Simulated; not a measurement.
## Geometry relaxation of CsCmO₂ (part 1 of 3)

System: CsCmO₂ (R-3m, 4 atoms in the cell).
Method: DFT LDA+U, scalar-relativistic, plane waves, PAW, Ueff = 5.3 eV on Cm f, spin-polarised.

The structure was built on a prototype by a generator; it need not be a known phase. It belongs to a series of runs on one base structure; here: volume 19.682 Å³/atom. Figures and captions count atoms from 1; the log counts them from 0 in places.

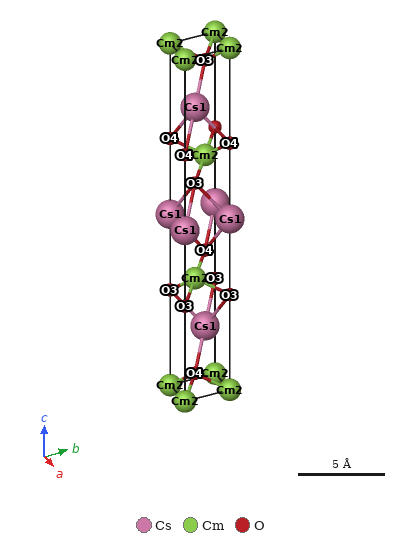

**Figure 1.** The structure as given in the input (ball-and-stick view of the cell 3 times as large as that of the calculation, set on its symmetry axes, seen slightly off an axis; atoms are numbered from 1 in the order of the input).

The input:
```yaml
crystal:
  lattice:
    - [1.8147606849, 1.0477525699, 6.9009258638]
    - [-1.8147606849, 1.0477525699, 6.9009258638]
    - [0.0, -2.0955051399, 6.9009258638]
  atoms:
    - { symbol: Cs, position: [0.5, 0.5, 0.5] }
    - { symbol: Cm, position: [0.0, 0.0, 0.0], spin: 7.12 }
    - { symbol: O, position: [0.2783910762, 0.2783910762, 0.2783910762] }
    - { symbol: O, position: [0.7216089238, 0.7216089238, 0.7216089238] }
basis:
  ecutwfc: 420
  ecutrho_ratio: 4
kpoints:
  mp_grid: { grid: [6, 6, 6] }
hamiltonian:
  xc: lda
  hubbard:
    sites:
      - { species: Cm, l: f, u_eff: 5.3, starting_ns: start.occupation_matrices }
    ns_hold: { iters: 6 }
scf:
  occupations: { method: gaussian, width: 0.05 }
  lower_state_search: "off"
output:
  forces: true
  stress: true
  eigenvalues: true
  populations: true
magnetization:
  spin_polarized: true
relax:
  f_tol: 0.04
  max_steps: 40
  cell: { stress_tol: 0.4, fix: [volume] }
```

Launched with:
```bash
dft run input.yaml --threads 4 --pin off --max-ram 6144MiB --backend cpu --events-out ev --progress --plain --runs-dir out
```

What the program printed:
```
basis.fft_grid_basis auto: the FFT boxes are laid along the combinations [[1, 0, -1], [0, 1, -1], [0, 0, 1]] of the cell's own vectors, 3.630, 3.630 and 7.212 Å long. The dense box has 25×25×50 points. Along the cell's own vectors, as sized, it would have 50×50×50, 4.00 times as many. Of the 12 symmetry operations that the crystal satisfies within crystal.symmetry.tolerance (time reversal apart; of a slab, those that keep its plane) the dense box along the cell's own vectors carries 12, and the one as laid loses 8 of those. basis.fft_grid_basis: typed keeps the cell's own vectors: state it where this run's energies or levels are differenced outside the engine with another run's, or held beside a run that keeps those vectors.
Cs: projections on atomic orbitals take those of the free atom [Kr 4d10] 5s2 5p6 6s1, of charge +0.00 (hamiltonian.pseudopotentials.projection_atoms); the dataset's partial waves leave at most 8.5e-6 of an orbital's norm unspanned inside its sphere
Cm: projections on atomic orbitals take those of the free atom [Xe 4f14 5d10] 5f7 6s2 6p6 6d1 7s2, of charge +0.00 (hamiltonian.pseudopotentials.projection_atoms); the dataset's partial waves leave at most 1.5e-4 of an orbital's norm unspanned inside its sphere
O: projections on atomic orbitals take those of the free atom [He] 2s2 2p4, of charge +0.00 (hamiltonian.pseudopotentials.projection_atoms); the dataset's partial waves leave at most 1.9e-8 of an orbital's norm unspanned inside its sphere
hamiltonian.hubbard.sites[].starting_ns: atoms 1 take their starting occupation matrices from start.occupation_matrices, whose run converged (SHA-256 )
Engine: dft, aarch64-unknown-linux-gnu
Pseudopotentials: kind: paw
Pseudopotential: Cs, paw, valence charge 9, recommended cutoff 420 eV (normal), Cs.paw
Pseudopotential: Cm, paw, valence charge 18, recommended cutoff 420 eV (normal), Cm.paw
Pseudopotential: O, paw, valence charge 6, recommended cutoff 420 eV (normal), O.paw
Functional definition: SPW92
  exchange = slater_x
  correlation = pw_c
Crystal: 4 atoms, lattice volume = 78.729 Å³
Basis set: ecut = 420 eV, 1505 PW (Γ), FFT grids on a1−a3, a2−a3, a3
Bands: 28, of which v1, the nominal top of the filled ones, is band 20 counted from 1 (19 counted from 0)
Symmetry: 12 space group operations
Space group: R-3m (ITA 166), of the structure as read, at distance tolerance 4.3e-5 Å
Magnetic group: BNS 166.97 (UNI 1327), of the structure as read, at distance tolerance 4.3e-5 Å
k-points: 32 of 216
Non-local potential: Cs, projectors of the file, l = 0: 3, l = 1: 2, l = 2: 2, l = 3: 2
Non-local potential: Cm, projectors of the file, l = 0: 3, l = 1: 2, l = 2: 2, l = 3: 3
Non-local potential: O, projectors of the file, l = 0: 2, l = 1: 2, l = 2: 1
PAW form: soft (Blöchl's): semilocal exchange-correlation on the pseudo side does not see the compensation charge
PAW frozen core: Cs, regenerated for the run's functional, and the local potential with it (the file was generated under x = pbe(κ = 0.804, μ = 0.2195149727645171), c = pbe(β = 0.06672455060314922))
PAW frozen core: Cm, regenerated for the run's functional, and the local potential with it (the file was generated under x = pbe(κ = 0.804, μ = 0.2195149727645171), c = pbe(β = 0.06672455060314922))
PAW frozen core: O, regenerated for the run's functional, and the local potential with it (the file was generated under x = pbe(κ = 0.804, μ = 0.2195149727645171), c = pbe(β = 0.06672455060314922))
PAW one-centre angular grid: Cs, 194 points (default); XC on 64 Gauss nodes
PAW one-centre angular grid: Cm, 590 points (default); XC on 64 Gauss nodes
PAW one-centre angular grid: O, 110 points (default); XC on 64 Gauss nodes
Initial density: superposition of atomic densities (chi_scale 0.1, normalization cell, long waves kept (reshape's long-wave potential 0.16 eV rms))
Starting moments: Σ|m| = 7.12 μB on 1 of 4 sites
Initial wavefunctions: pseudopotential atomic-orbital guess
Functional: x = slater, c = lda
SCF iter   1: F=—  HF=-22401.610993 eV  |F-HF|=—  |Δ(HF+E_count)|=         —  Δρ=1.22e-1 (↑1.22e-1 ↓1.03e-1)  dr2=7.38e0  dr2_m=7.40e0  M=7.000 μB ∫|m|=7.174 μB  β_m=1.00  ethr=3.10e-3  ⟨swp⟩=6.6  Hψ=8559  notcnv=0
preconditioner: auto → Resta (q_TF=auto, 2.427 Å⁻¹)  ε∞=4.9  [insulator: Δε(μ)=0.161 eV  Ē_g=12.955 eV  σ=0.050 eV  W_gap=0.98  n_scr=22 (ndim 8)  ℏωp=25.5 eV  f_vac=0.000  D(μ)=0.02/eV (n_scr^D=0)  ε∞_Penn≈4.9]
spin=Collinear: Resta preconditioning applied to the charge; magnetization (m = ρ↑ − ρ↓) channel mixes plain (no charge-response kernel on spin).
SCF iter   2: F=—  HF=-22397.642266 eV  |F-HF|=—  |Δ(HF+E_count)|=    3.97e0  Δρ=2.06e-2 (↑2.06e-2 ↓1.58e-2)  dr2=5.62e-1  dr2_m=1.31e-1  M=7.000 μB ∫|m|=7.114 μB  β_m=1.00  ethr=3.10e-3  ⟨swp⟩=2.8  Hψ=4199  notcnv=0  defer=88
SCF iter   3: F=—  HF=-22399.265489 eV  |F-HF|=—  |Δ(HF+E_count)|=    1.62e0  Δρ=9.26e-3 (↑9.26e-3 ↓6.75e-3)  dr2=2.61e-1  dr2_m=3.71e-3  M=7.000 μB ∫|m|=7.098 μB  β_m=1.00  ethr=1.44e-3  ⟨swp⟩=2.3  Hψ=3016  notcnv=0  defer=89
SCF iter   4: F=—  HF=-22400.679076 eV  |F-HF|=—  |Δ(HF+E_count)|=    1.41e0  Δρ=4.60e-3 (↑4.60e-3 ↓2.22e-3)  dr2=2.59e-2  dr2_m=2.98e-3  M=7.000 μB ∫|m|=7.105 μB  β_m=0.30  ethr=6.70e-4  ⟨swp⟩=2.9  Hψ=3961  notcnv=0  defer=87
Mixer restart at iter 4: flushing history
spin-set hold released at iteration 4 (site moments contracting): the magnetisation degrees of freedom join the quasi-Newton model from the next iteration; the mixer history was flushed
SCF iter   5: F=—  HF=-22401.103447 eV  |F-HF|=—  |Δ(HF+E_count)|=   4.24e-1  Δρ=2.49e-3 (↑2.49e-3 ↓1.62e-3)  dr2=7.69e-3  dr2_m=1.13e-3  M=7.000 μB ∫|m|=7.103 μB  β_m=0.65  ethr=6.65e-5  ⟨swp⟩=2.0  Hψ=3515  notcnv=0  defer=87
SCF iter   6: F=—  HF=-22401.503524 eV  |F-HF|=—  |Δ(HF+E_count)|=   4.00e-1  Δρ=1.70e-3 (↑1.70e-3 ↓1.11e-3)  dr2=5.04e-3  dr2_m=2.84e-4  M=7.000 μB ∫|m|=7.099 μB  β_m=0.57  ethr=1.97e-5  ⟨swp⟩=2.3  Hψ=3499  notcnv=0  defer=87
SCF iter   7: F=—  HF=-22401.502111 eV  |F-HF|=—  |Δ(HF+E_count)|=   1.41e-3  Δρ=3.68e-4 (↑3.68e-4 ↓3.61e-4)  dr2=3.68e-4  dr2_m=2.53e-5  M=7.000 μB ∫|m|=7.100 μB  β_m=0.57  ethr=1.29e-5  ⟨swp⟩=2.1  Hψ=2962  notcnv=0  defer=87
Mixer restart at iter 7: flushing history
SCF iter   8: F=—  HF=-22401.502116 eV  |F-HF|=—  |Δ(HF+E_count)|=         —  Δρ=1.70e-4 (↑1.70e-4 ↓1.49e-4)  dr2=1.06e-4  dr2_m=6.75e-6  M=7.000 μB ∫|m|=7.099 μB  β_m=0.57  ethr=9.44e-7  ⟨swp⟩=2.0  Hψ=2226  notcnv=0  defer=87
SCF iter   9: F=—  HF=-22401.502128 eV  |F-HF|=—  |Δ(HF+E_count)|=   1.15e-5  Δρ=9.65e-5 (↑9.06e-5 ↓9.65e-5)  dr2=4.51e-5  dr2_m=1.61e-6  M=7.000 μB ∫|m|=7.099 μB  β_m=0.78  ethr=2.71e-7  ⟨swp⟩=1.5  Hψ=1951  notcnv=0  defer=87
SCF iter  10: F=—  HF=-22401.502133 eV  |F-HF|=—  |Δ(HF+E_count)|=   4.99e-6  Δρ=1.10e-4 (↑1.10e-4 ↓1.05e-4)  dr2=3.23e-5  dr2_m=3.03e-8  M=7.000 μB ∫|m|=7.099 μB  β_m=0.62  ethr=1.16e-7  ⟨swp⟩=2.0  Hψ=2612  notcnv=0  defer=87
SCF iter  11: F=—  HF=-22401.502126 eV  |F-HF|=—  |Δ(HF+E_count)|=   7.23e-6  Δρ=1.22e-5 (↑1.22e-5 ↓1.22e-5)  dr2=5.56e-7  dr2_m=4.33e-8  M=7.000 μB ∫|m|=7.099 μB  β_m=0.81  ethr=8.28e-8  ⟨swp⟩=2.0  Hψ=2625  notcnv=0  defer=87
iter 12 did not close the SCF: its close was put off until two iterations running show no level that it waits for move by more than its bar (scf_convergence_deferred on its scf_iter line)
SCF iter  12: F=-22401.502126 eV  HF=-22401.502126 eV  |F-HF|=1.22e-8  |Δ(HF+E_count)|=   1.28e-7  Δρ=3.97e-6 (↑3.97e-6 ↓2.15e-6)  dr2=1.58e-8  dr2_m=3.16e-9  M=7.000 μB ∫|m|=7.099 μB  β_m=0.75  ethr=2.56e-10  ⟨swp⟩=9.3  Hψ=8521  notcnv=0
iter 13 did not close the SCF: its close was put off until two iterations running show no level that it waits for move by more than its bar (scf_convergence_deferred on its scf_iter line)
SCF iter  13: F=-22401.502126 eV  HF=-22401.502126 eV  |F-HF|=1.60e-10  |Δ(HF+E_count)|=   4.98e-9  Δρ=6.61e-7 (↑5.71e-7 ↓6.61e-7)  dr2=1.49e-9  dr2_m=1.89e-11  M=7.000 μB ∫|m|=7.099 μB  β_m=0.79  ethr=4.05e-11  ⟨swp⟩=1.1  Hψ=4975  notcnv=0
SCF iter  14: F=-22401.502126 eV  HF=-22401.502126 eV  |F-HF|=2.91e-11  |Δ(HF+E_count)|=  1.67e-10  Δρ=2.45e-7 (↑2.45e-7 ↓2.25e-7)  dr2=2.19e-10  dr2_m=2.04e-12  M=7.000 μB ∫|m|=7.099 μB  ethr=3.82e-12  ⟨swp⟩=1.0  Hψ=4656  notcnv=0
SCF 1 converged in 14 iterations: F = -22401.502126 eV  dr2 = 2.19e-10
  greatest PAW one-centre occupation: 0.994 electrons in one spin orbital (limit 2), on the Cm atom at site 1 (counted from 0), in its partial waves of l = 0
relax step   1: F+E_penalty+E_count = -22401.50212583 eV  Δ(F+E_penalty+E_count) = +0.000e0 eV  max|allowed force component| = 3.199e-1 eV/Å  Δτ_max = 0.0000 Å  P = -2.729 GPa  Ω = 78.729 Å³  fix = [volume]  reactions: volume -2.729 GPa  (14 SCF iters, dr2 threshold 1.00e-7 eV, accepted)
Initial density: handed on by an earlier stage of this run
Starting moments: Σ|m| = 7.12 μB on 1 of 4 sites; this step starts from the density that it was given
Initial wavefunctions: those handed on with the density
iter 1 solved again at ethr=4.53e-5 eV; its pass at ethr=3.10e-3 eV (dr2=1.77e-2 eV) is discarded
SCF iter   1: F=—  HF=-22401.495970 eV  |F-HF|=—  |Δ(HF+E_count)|=         —  Δρ=3.73e-3 (↑3.73e-3 ↓3.15e-3)  dr2=1.83e-2  dr2_m=5.37e-4  M=7.000 μB ∫|m|=7.111 μB  β_m=0.30  ethr=4.53e-5  ⟨swp⟩=1.2  Hψ=8700  notcnv=0
preconditioner: auto → Resta (q_TF=auto, 2.427 Å⁻¹)  ε∞=4.5  [insulator: Δε(μ)=1.814 eV  Ē_g=13.690 eV  σ=0.050 eV  W_gap=1.00  n_scr=22 (ndim 8)  ℏωp=25.5 eV  f_vac=0.003  D(μ)=0.00/eV (n_scr^D=0)  ε∞_Penn≈4.5]
spin=Collinear: Resta preconditioning applied to the charge; magnetization (m = ρ↑ − ρ↓) channel mixes plain (no charge-response kernel on spin).
SCF iter   2: F=—  HF=-22401.492032 eV  |F-HF|=—  |Δ(HF+E_count)|=   3.94e-3  Δρ=2.36e-3 (↑2.36e-3 ↓2.03e-3)  dr2=6.83e-3  dr2_m=3.00e-4  M=7.000 μB ∫|m|=7.111 μB  β_m=0.51  ethr=4.53e-5  ⟨swp⟩=1.3  Hψ=1956  notcnv=0
SCF iter   3: F=—  HF=-22401.489800 eV  |F-HF|=—  |Δ(HF+E_count)|=   2.23e-3  Δρ=7.21e-4 (↑7.21e-4 ↓5.80e-4)  dr2=6.92e-4  dr2_m=3.04e-5  M=7.000 μB ∫|m|=7.113 μB  β_m=0.52  ethr=1.75e-5  ⟨swp⟩=2.0  Hψ=2719  notcnv=0
SCF iter   4: F=—  HF=-22401.489660 eV  |F-HF|=—  |Δ(HF+E_count)|=   1.40e-4  Δρ=2.09e-4 (↑1.96e-4 ↓2.09e-4)  dr2=6.53e-5  dr2_m=1.63e-6  M=7.000 μB ∫|m|=7.113 μB  β_m=0.68  ethr=1.78e-6  ⟨swp⟩=2.0  Hψ=2573  notcnv=0
SCF iter   5: F=—  HF=-22401.489645 eV  |F-HF|=—  |Δ(HF+E_count)|=   1.49e-5  Δρ=4.16e-5 (↑4.16e-5 ↓3.19e-5)  dr2=5.26e-6  dr2_m=6.38e-8  M=7.000 μB ∫|m|=7.113 μB  β_m=0.70  ethr=1.67e-7  ⟨swp⟩=2.2  Hψ=2409  notcnv=0
SCF iter   6: F=—  HF=-22401.489643 eV  |F-HF|=—  |Δ(HF+E_count)|=   1.81e-6  Δρ=1.33e-5 (↑1.30e-5 ↓1.33e-5)  dr2=4.53e-7  dr2_m=1.59e-8  M=7.000 μB ∫|m|=7.113 μB  β_m=0.85  ethr=1.35e-8  ⟨swp⟩=2.3  Hψ=2899  notcnv=0
SCF iter   7: F=—  HF=-22401.489643 eV  |F-HF|=—  |Δ(HF+E_count)|=   4.50e-8  Δρ=2.10e-6 (↑2.10e-6 ↓1.99e-6)  dr2=1.33e-8  dr2_m=2.00e-10  M=7.000 μB ∫|m|=7.113 μB  β_m=0.85  ethr=1.03e-9  ⟨swp⟩=5.1  Hψ=6776  notcnv=0
Mixer restart at iter 7: flushing history
SCF iter   8: F=—  HF=-22401.489644 eV  |F-HF|=—  |Δ(HF+E_count)|=         —  Δρ=2.13e-6 (↑2.13e-6 ↓2.02e-6)  dr2=1.34e-8  dr2_m=2.27e-10  M=7.000 μB ∫|m|=7.113 μB  β_m=0.85  ethr=3.42e-11  ⟨swp⟩=1.0  Hψ=1792  notcnv=0
SCF iter   9: F=—  HF=-22401.489706 eV  |F-HF|=—  |Δ(HF+E_count)|=   6.20e-5  Δρ=1.55e-5 (↑1.76e-6 ↓1.55e-5)  dr2=2.38e-7  dr2_m=5.18e-8  M=7.000 μB ∫|m|=7.114 μB  β_m=0.92  ethr=3.42e-11  ⟨swp⟩=4.1  Hψ=5374  notcnv=0
iter 10 did not close the SCF: its close was put off until two iterations running show no level that it waits for move by more than its bar (scf_convergence_deferred on its scf_iter line)
SCF iter  10: F=-22401.489707 eV  HF=-22401.489708 eV  |F-HF|=2.67e-7  |Δ(HF+E_count)|=   2.17e-6  Δρ=1.30e-5 (↑1.30e-5 ↓7.42e-6)  dr2=2.61e-7  dr2_m=1.11e-8  M=7.000 μB ∫|m|=7.114 μB  β_m=0.82  ethr=3.42e-11  ⟨swp⟩=5.0  Hψ=6858  notcnv=0
SCF iter  11: F=-22401.489708 eV  HF=-22401.489708 eV  |F-HF|=7.08e-8  |Δ(HF+E_count)|=   5.30e-8  Δρ=6.63e-6 (↑3.90e-6 ↓6.63e-6)  dr2=7.67e-8  dr2_m=1.88e-9  M=7.000 μB ∫|m|=7.114 μB  ethr=3.42e-11  ⟨swp⟩=1.7  Hψ=5937  notcnv=0
SCF 2 converged in 11 iterations: F = -22401.489708 eV  dr2 = 7.67e-8
relax step   2: F+E_penalty+E_count = -22401.48970759 eV  Δ(F+E_penalty+E_count) = +1.242e-2 eV  max|allowed force component| = 4.884e-1 eV/Å  Δτ_max = 0.0758 Å  P = -4.634 GPa  Ω = 78.729 Å³  energy of the carried Pulay correction = +1.570e-16 eV  fix = [volume]  (11 SCF iters, dr2 threshold 4.00e-7 eV, rejected (line search))
iter 1 solved again at ethr=1.68e-5 eV; its pass at ethr=3.10e-3 eV (dr2=6.56e-3 eV) is discarded
```

Run time: the LDA+U fixed-volume relaxation behind this (4 atoms in its input) took 24 s (wall time) on 4 threads of Arm Neoverse N1, with a peak memory of 0.61 GiB. The host was shared, so the time is rough. The program was a development build.
